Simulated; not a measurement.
**C$_{2}$H$_{4}$OZn (SMILES O=C[CH2][ZnH]): density, localisation and related maps**

```xyz
8

C    -1.9834    1.0338    1.2739
C    -1.3558    2.3340    0.9408
O    -2.7931    0.4420    0.5949
Zn    0.3311    2.0234   -0.0535
H    -1.6184    0.5800    2.2389
H    -1.0979    2.9079    1.8462
H    -2.0058    2.9234    0.2732
H     1.6460    1.8189   -0.8344
```

Geometry: B3LYP-D3(BJ)/def2-SVP.

All numbers below come from isolated molecule in a Gaussian basis; Kohn-Sham density functional theory, functional PBE0.

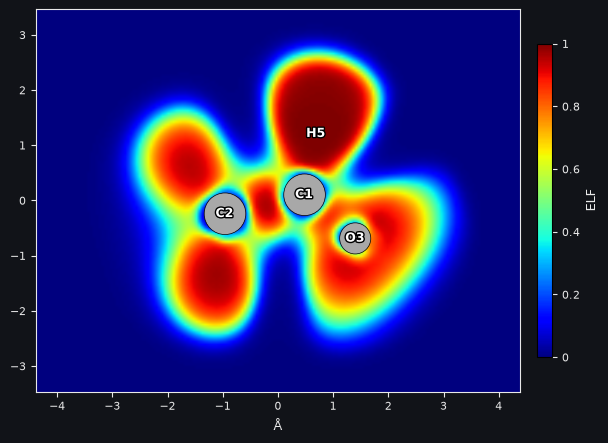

Figure 1. ELF on the plane of atoms C2, C1 and O3. Grey discs cover the atomic cores.

### Read the bonding off the picture.

The plane passes through C, O and H nuclei.
C–O (1.21 Å): the ELF peaks at about 0.85 between the atoms: a short, multiple covalent bond.
C–C (1.48 Å): the ELF peaks at about 0.95 between the atoms, as expected for a shared electron pair.
C–H (1.13 Å): the ELF climbs to about 1 towards the hydrogen, as it does in any bond to H: an ordinary covalent bond to hydrogen.
The ELF also peaks beside O3, away from the bonds: lone-pair regions.

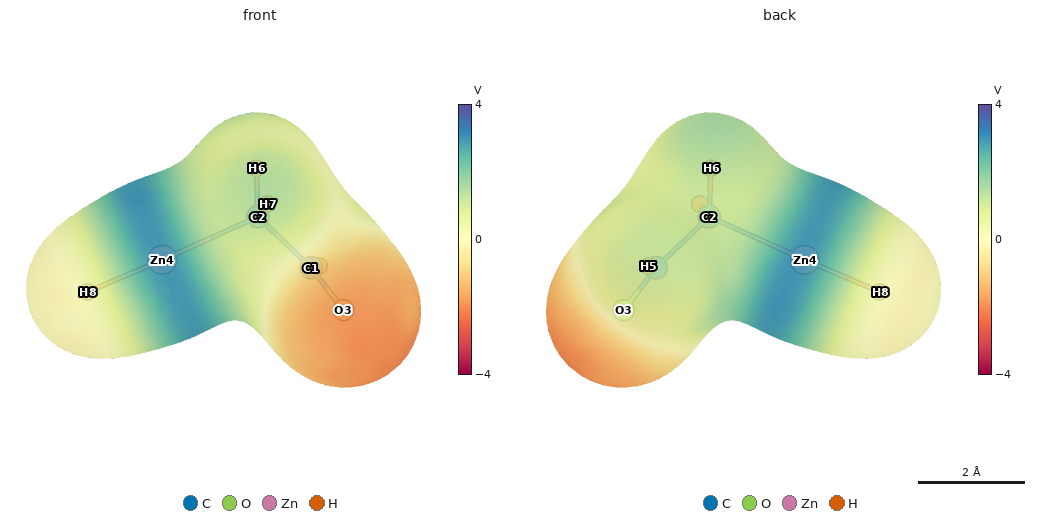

Figure 2. The electrostatic potential painted on the density surface at 0.004 e/bohr³, seen from the front and from behind; red is negative and blue positive.

### Describe the electrostatic potential map.

The most negative region (about −2.1 V) lies over O3, the most positive (about +3.0 V) over Zn4. O3 is a likely acceptor of a hydrogen bond.

### How polar is the molecule by this calculation?

Its dipole moment is 3.35 D.

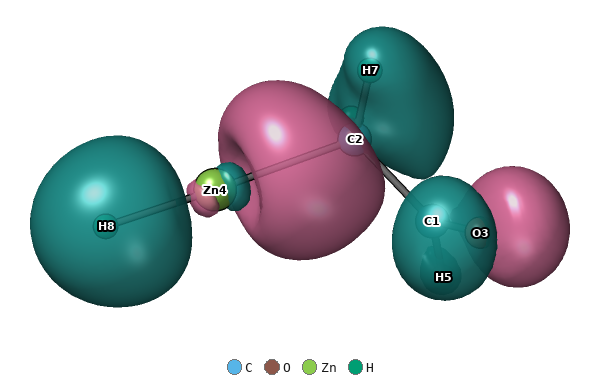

Figure 3. The HOMO−1 at ±0.1 Å⁻³ᐟ² (teal and pink are the two phases), seen at a tilt.

### What is the character of this orbital?

Its weight (Hirshfeld) is mainly on C2 (about 30 %), O3 (about 20 %), Zn4 (about 20 %), H8 (about 15 %) and C1 (about 5 %). Its energy is −8.11 eV.

Cost: the run behind this (8 atoms in its input) needed 5.7 s on 2 threads of Arm Neoverse V2. Command: `dft run input.yaml --threads 2 --pin off --max-ram 4350MiB --events-out events.jsonl --progress --plain --runs-dir runs`. The host was shared with other jobs. The program was a development build.
